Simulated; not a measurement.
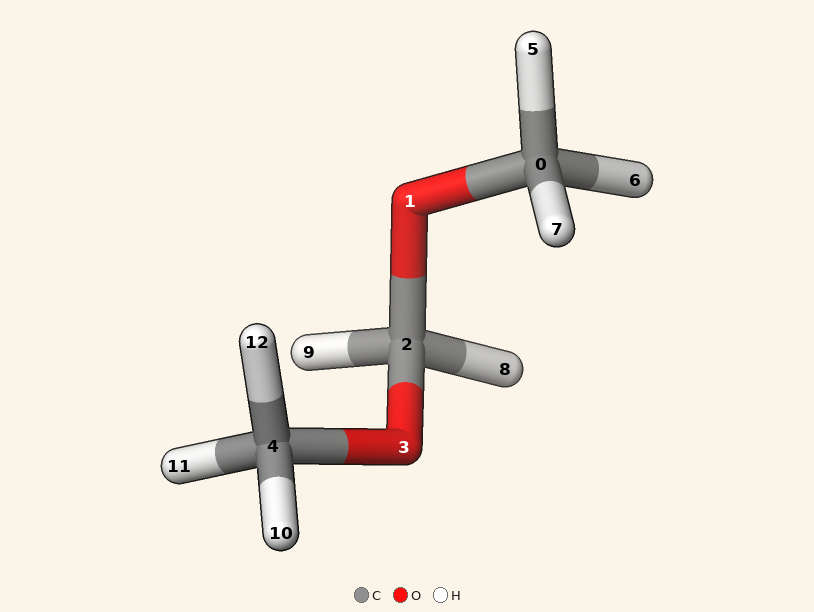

Starting geometry of the run. Atoms are numbered from 0, in the order of the input.

Input file:

```yaml
crystal:
  periodic: [false, false, false]
  atoms:
    - {symbol: C, position_ang: [-1.024403, -0.789335, 1.349833]}
    - {symbol: O, position_ang: [0.262212, -0.255309, 1.139680]}
    - {symbol: C, position_ang: [0.811356, -0.614833, -0.087446]}
    - {symbol: O, position_ang: [0.154059, -0.062337, -1.182595]}
    - {symbol: C, position_ang: [0.296384, 1.336677, -1.267569]}
    - {symbol: H, position_ang: [-1.339626, -0.485447, 2.347642]}
    - {symbol: H, position_ang: [-1.007546, -1.886208, 1.298245]}
    - {symbol: H, position_ang: [-1.743473, -0.416411, 0.613684]}
    - {symbol: H, position_ang: [0.761774, -1.701439, -0.234493]}
    - {symbol: H, position_ang: [1.856155, -0.280572, -0.049276]}
    - {symbol: H, position_ang: [-0.214209, 1.657259, -2.175232]}
    - {symbol: H, position_ang: [1.355276, 1.620411, -1.333216]}
    - {symbol: H, position_ang: [-0.147560, 1.842641, -0.404458]}
basis:
  gaussian: {orbitals: "6-31G*"}
hamiltonian: {xc: {name: BLYP}, dispersion: d3bj}
md: {timestep: 0.5 fs, n_steps: 20, ensemble: nvt_langevin, temperature: 700, initial_velocities: maxwell_boltzmann, friction: 0.01, seed: 118}
```

Command:

```sh
dft run in.yaml --threads 4 --pin off --events-out ev --progress --plain --max-ram 10444MiB
```

Result (its end):

```
mean field -7331.43881039 eV, -269.4254068543 hartree, gradient 1.6e-5 eV, S^2 0.000000; 1 other end points of the search recorded, 0 dependent functions left out
the calculation of the forces begins
reference -7331.43908342 eV, -269.4254168876 hartree; 21, 21 occupied and 70, 70 virtual orbitals, 1131 factors
md step    20: t =    10.00 fs  T =   482.8 K  F+E_penalty+E_count = -7331.86155539 eV  E_kin = 0.811324 eV  (29 SCF iters)
Total energy: -7331.86182841 eV, -269.4409524797 hartree
Atom 0 at    -1.043179    -0.834776     1.426321 Å, force     0.682809    -0.707562    -0.150281 eV/Å
Atom 1 at     0.248977    -0.218341     1.089669 Å, force    -2.080521     0.183639     2.740838 eV/Å
Atom 2 at     0.815905    -0.613477    -0.066612 Å, force     3.251841    -0.310200    -0.107151 eV/Å
Atom 3 at     0.166505    -0.096726    -1.175164 Å, force    -0.004818     1.171254    -1.293211 eV/Å
Atom 4 at     0.335394     1.406386    -1.291557 Å, force    -1.701444    -1.945632     0.097854 eV/Å
Atom 5 at    -1.197870    -0.498526     2.457585 Å, force    -0.585614     0.196042    -0.119958 eV/Å
Atom 6 at    -1.004525    -1.958443     1.454423 Å, force     0.518524     0.347683    -0.002908 eV/Å
Atom 7 at    -1.864107    -0.647707     0.701802 Å, force     0.236437     0.683047     0.281971 eV/Å
Atom 8 at     0.892291    -1.751473    -0.095534 Å, force    -0.276063     0.829016    -0.666590 eV/Å
Atom 9 at     1.929679    -0.182445     0.093310 Å, force    -1.606222    -0.796717    -0.827022 eV/Å
Atom 10 at    -0.278174     1.685122    -2.166716 Å, force     0.419820    -0.045551     0.025792 eV/Å
Atom 11 at     1.371936     1.625156    -1.370862 Å, force     1.343369     0.350412    -0.424458 eV/Å
Atom 12 at    -0.064023     1.911464    -0.413835 Å, force    -0.198118     0.044569     0.445125 eV/Å
Dipole moment:    -0.087876     0.084304     0.043492 e Å
```

Self-consistency was reached.

Cost: the calculation behind this (13 atoms in its input) took 18 s of wall time on 4 threads of Arm Neoverse V2. The host was shared, and the program was a development build.
